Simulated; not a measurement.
# Does disorder add resistance in series? Rh(111) layers with 25 % Zn

Two lengths of the disordered region are known. What area resistance does the third give?

Set-up. Plane waves with PAW datasets at their recommended cutoffs (420 eV for most), Fermi-Dirac smearing; ballistic transmission by layer matching. The area resistance is RA = A (h/2e²)(1/T − 1/N), with T the zone-mean transmission per spin and N the lead's channels, both averaged over a few energies near the Fermi level; for magnets each spin is taken apart, with h/e², and the two conduct in parallel. Lateral cell 2x2, PBE, a fresh random draw for each length.

Results; the value marked ? is to be predicted:

```tsv
length (Å)	channels N	RA (fΩ m²)
8.78	6.960	0.793
17.6	7.000	1.32
26.3	7.000	?
```

Worked fit:

Ohm's law makes RA linear in the length: the slope is (1.32 − 0.793)/(17.6 − 8.78) = 0.0597 fΩ m² per Å, or 60 µΩ cm. Then 1.32 + 0.0597 × 8.78. Predicted: 1.84 fΩ m².

**The withheld run.**

1.82 fΩ m², so the prediction is 1.3 % too high. The three lengths together give 58 µΩ cm. The two increments are 0.52 and 0.50 fΩ m², roughly as Ohm's law has it, though with one draw for each length that is a weak test.

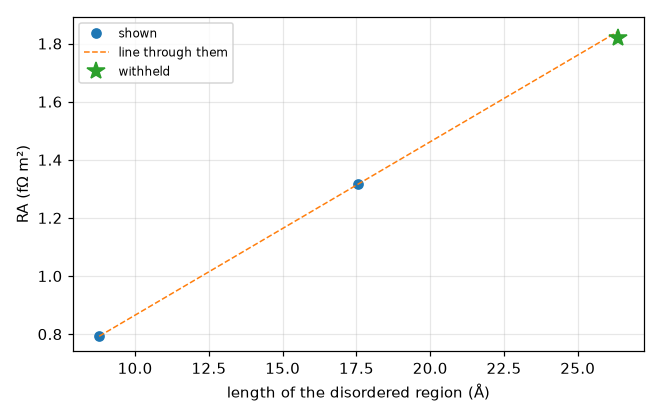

Area resistance against length.

Caveats: The scatterers repeat sideways with the small cell. The slope is a raw one; a model of isotropic scattering puts it 1.00 times the bulk value over these lengths. Atoms sit unrelaxed on the host's lattice, and the pair may not mix at random in practice.

Measured cost of this study's runs, whether or not they are used above (SCF and transmission, PBE, k-mesh 5×5×1, cutoff 420 eV), all on 4 threads of Arm Neoverse V2, shared host:

| formula | atoms | wall time |
| --- | --- | --- |
| ZnRh9 | 40 | 4 min |
| ZnRh6 | 56 | 12 min |
| ZnRh5 | 72 | 19 min |

[Logs are printed without paths, hosts, clocks, repeated set-up lines and the standing remarks that a program may print on its own settings, such as how far it seeks lower states.]
